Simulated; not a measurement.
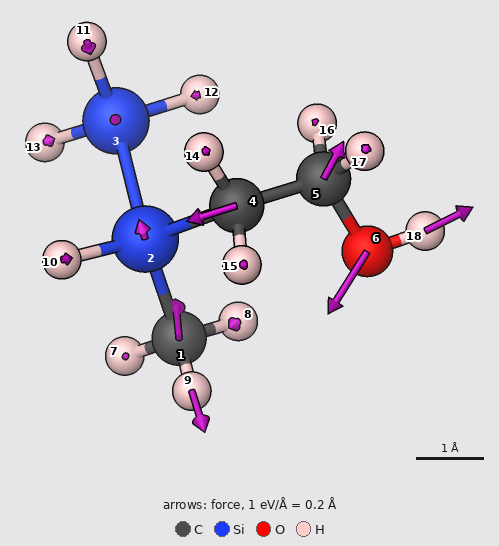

Starting geometry of C$_{3}$H$_{12}$OSi$_{2}$ with the computed forces as purple arrows. The picture is a ball-and-stick view, seen at a tilt.

The run prepares the start of a later molecular dynamics calculation, from a guessed geometry.

All numbers below come from RKS PBE-D4/STO-3G.

Input
```yaml
crystal:
  periodic: [false, false, false]
  atoms:
    - { symbol: C, position_ang: [-1.2096, -1.4548, -0.8918] }
    - { symbol: Si, position_ang: [-0.7676, -0.522, 0.6412] }
    - { symbol: Si, position_ang: [-1.6904, 1.6143, 0.5924] }
    - { symbol: C, position_ang: [1.1734, -0.4109, 0.8561] }
    - { symbol: C, position_ang: [1.8878, 0.3345, -0.2168] }
    - { symbol: O, position_ang: [1.8689, -0.3645, -1.4227] }
    - { symbol: H, position_ang: [-2.3186, -1.5153, -0.9647] }
    - { symbol: H, position_ang: [-0.8834, -0.8633, -1.8071] }
    - { symbol: H, position_ang: [-0.821, -2.3977, -0.8874] }
    - { symbol: H, position_ang: [-1.3213, -1.2489, 1.8365] }
    - { symbol: H, position_ang: [-1.3177, 2.3272, 1.884] }
    - { symbol: H, position_ang: [-1.0673, 2.3859, -0.5172] }
    - { symbol: H, position_ang: [-3.1859, 1.5876, 0.451] }
    - { symbol: H, position_ang: [1.2697, 0.0491, 1.8532] }
    - { symbol: H, position_ang: [1.4724, -1.4665, 0.9127] }
    - { symbol: H, position_ang: [1.4954, 1.3802, -0.3568] }
    - { symbol: H, position_ang: [2.9412, 0.4641, 0.1181] }
    - { symbol: H, position_ang: [2.4365, 0.112, -2.0287] }
basis:
  gaussian: { orbitals: STO-3G }
hamiltonian:
  xc: pbe
  dispersion: d4
relax:
  f_tol: 0.02
  max_steps: 40
```

Command:
```bash
dft run input.yaml --threads 1 --pin off --max-ram 2048MiB --backend cpu --events-out ev --progress --plain --runs-dir out
```

### What follows when this structure is relaxed?

It isn't relaxed: the largest force vector, on O6, is 5.68 eV/Å. The final displacements have little in common with the starting forces (cosine between the two patterns 0.06). After 15 geometry steps the energy has fallen by 22.4 kcal/mol. Largest force component: 4.6 eV/Å at the start, 0.0075 eV/Å at the end. The atom that moves furthest after the best rigid fit is H18 (0.91 Å). Largest moves by element: H 0.91 Å, O 0.76 Å, Si 0.25 Å, C 0.15 Å. Near-neighbour distances that change, for instance: C5–O6 1.394 → 1.478 Å, C1–H9 1.020 → 1.103 Å, O6–H18 0.957 → 1.038 Å, C4–C5 1.489 → 1.561 Å. Bond angles that change, for instance: Si2–C4–H14 102.1° → 110.5°, Si2–C4–H15 102.8° → 109.4°, C5–O6–H18 106.9° → 100.9°. Among other motions, groups turn about C4–C5 by about 20°.

Limits of the set-up: STO-3G is a minimal basis, so the numbers are rough.

Cost: the PBE-D4/STO-3G relaxation behind this (18 atoms in its input) needed 2.1 min (wall time) on one thread of Arm Neoverse N1, with a peak memory of 0.14 GiB. The host was shared, so the time is rough. The program was a development build.
